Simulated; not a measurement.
# STM images of Ni(533)

Constant-current images of Ni(533), simulated with PBE-D3(BJ), 24 × 8 k-points in the plane, at a sample bias of −0.5 V and +0.5 V. Heights count from the topmost atom.

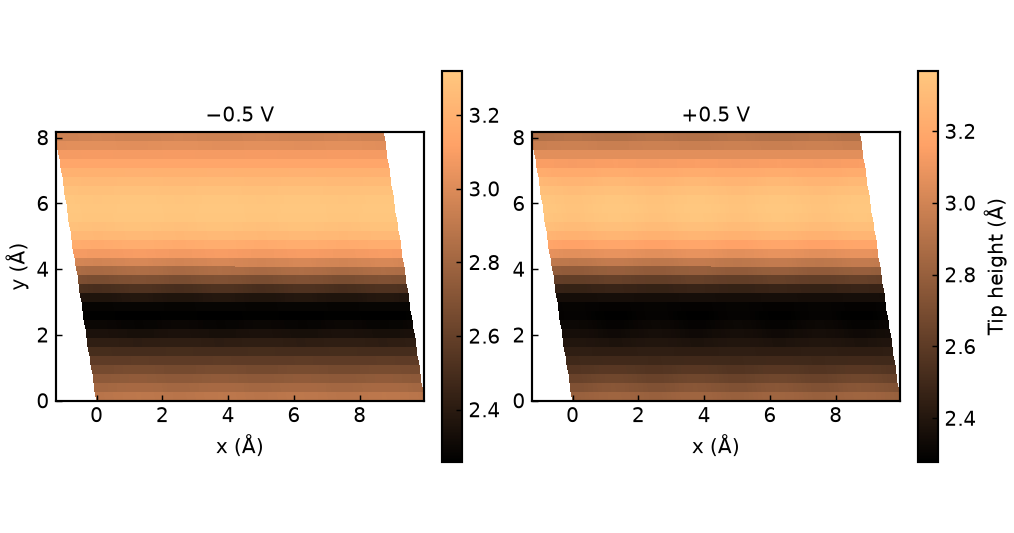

At −0.5 V, where electrons tunnel out of filled states of the sample, the tip stands highest along rows of Ni atoms, the edges of this face's steps, and its height varies by 1.06 Å. At +0.5 V, where electrons tunnel into empty states of the sample, the tip stands highest along rows of Ni atoms, the edges of this face's steps, and its height varies by 1.09 Å. Both polarities show the maximum at the same kind of site. The images rest on the density of states at the tip's centre (Tersoff–Hamann), without a real tip's shape or forces.

Cost of the run (SCF and DOS, PBE-D3(BJ), spin-polarised, Ni, 11 atoms, k-mesh 24×8×1, cutoff 420 eV): 29 min of wall time on 4 threads of Arm Neoverse N1, shared host.
